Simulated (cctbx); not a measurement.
# What bonding does to the structure factors of RbCaH₃

RbCaH₃, cubic, space group Pm3̄m (No. 221), with a = 4.536 Å. Static structure factors of the conventional cell, from a density by PBE in GPAW (a 550 eV cutoff and 5 × 5 × 5 k-points), are set against those of free spherical atoms at the same places. The cell and the atoms were relaxed with PBE first. The right panel gives the relative changes of the structure factors for X-rays and for electrons, without the weakest reflections.

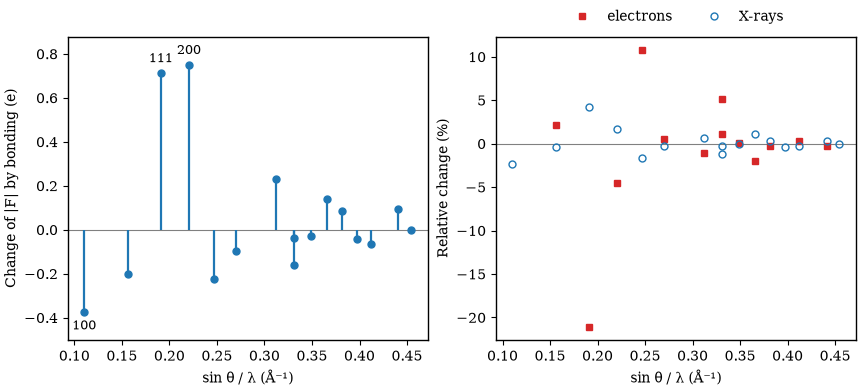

Among the reflections shown the largest change is on 200: |F| goes from 43.34 to 44.08 e, a change of +1.7 %. Past 0.31 Å⁻¹ no reflection shown changes by more than 0.24 e. The outer electrons, which bonding moves, are spread out in space, so they scatter to low angles; the compact cores rule the rest. Electrons feel the nuclei and the electrons together, and at low angles the two nearly cancel, so the same change of density weighs more: for electrons the structure factor of 111 changes by −21.0 %, for X-rays by 4.3 %.

The run says nothing on whether this crystal structure is the stable one.

Unless a measurement is named, the values are calculated.

Measured cost of this study's runs, whether or not they are used above (RbCaH3):

| program | run | level | atoms | k-mesh | cutoff | hardware | wall time |
| --- | --- | --- | --- | --- | --- | --- | --- |
| GPAW | SCF and density | PBE | 5 | 5×5×5 | 550 eV | 4 MPI ranks of Arm Neoverse V1, overloaded host | 13 s |
| cctbx | structure factors | – | – | – | – | 1 thread of Arm Neoverse V1, shared host | 0.39 s |

Each time is that of one step. Some steps read the files of earlier runs, which need not all be listed here.
